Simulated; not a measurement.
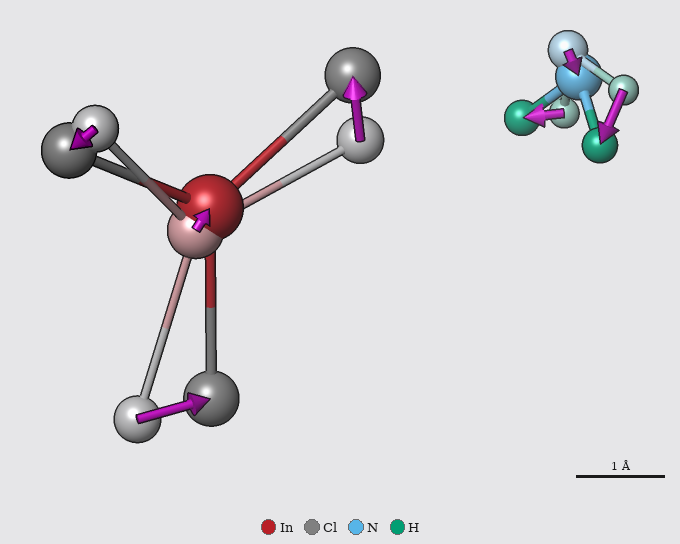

A relaxation of InNH$_{2}$Cl$_{3}$ (multiplicity 2). The starting structure is drawn faded, the final one solid; purple arrows show the displacements, at their true length. The two geometries are superimposed by the best rigid fit.

Style: ball-and-stick. Shown at a tilt.

The run was meant to prepare an end point of a later path (reaction) calculation, from a guessed geometry; whether the relaxed structure still is that end point isn't judged here.

Computed with an electronic-structure code, UKS B3LYP-D4/def2-SVP.

Input file:
```yaml
crystal:
  periodic: [false, false, false]
  atoms:
    - { symbol: In, position_ang: [0.048794, -0.01223, -0.104838] }
    - { symbol: Cl, position_ang: [0.257698, -0.161012, 2.293082] }
    - { symbol: Cl, position_ang: [1.968171, 0.076589, -1.432988] }
    - { symbol: Cl, position_ang: [-2.073307, 0.043118, -1.084161] }
    - { symbol: "N", position_ang: [0.288596, -0.236063, 5.223278] }
    - { symbol: H, position_ang: [-0.710482, -0.508623, 5.293727] }
    - { symbol: H, position_ang: [0.220529, 0.798221, 5.2819] }
magnetization:
  spin_polarized: true
  initial_magnetization: 1
basis:
  gaussian: { orbitals: def2-SVP }
hamiltonian:
  xc: b3lyp
  dispersion: d4
relax:
  f_tol: 0.03
  max_steps: 50
output:
  orbitals: {}
```

Launched with:
```bash
dft run input.yaml --threads 4 --pin off --max-ram 5120MiB --backend cpu --events-out ev --progress --plain --runs-dir out
```

Describe the change and its energy.

Answer. The energy falls by 4.38 kJ/mol in 24 accepted moves (25 points after the start). The largest force component goes from 0.88 to 0.027 eV/Å. The line search rejected the trial step at point 6 of the run, counted from 0. The forces were under the threshold at step 17 (counted from 0), but the run went on from there. The largest move after the best rigid fit is that of Cl4, 0.91 Å. By element the largest moves are Cl 0.91 Å, H 0.69 Å, N 0.33 Å, In 0.31 Å. Near-neighbour distances that change, for instance: In1–Cl2 2.412 → 2.340 Å. Cost: 83 s on 4 threads of Arm Neoverse V1, on a shared host, peak memory 0.39 GiB.

Limits of the set-up: the start holds two separate molecules, 2.9 Å apart at their closest, whose relative position is a soft coordinate.
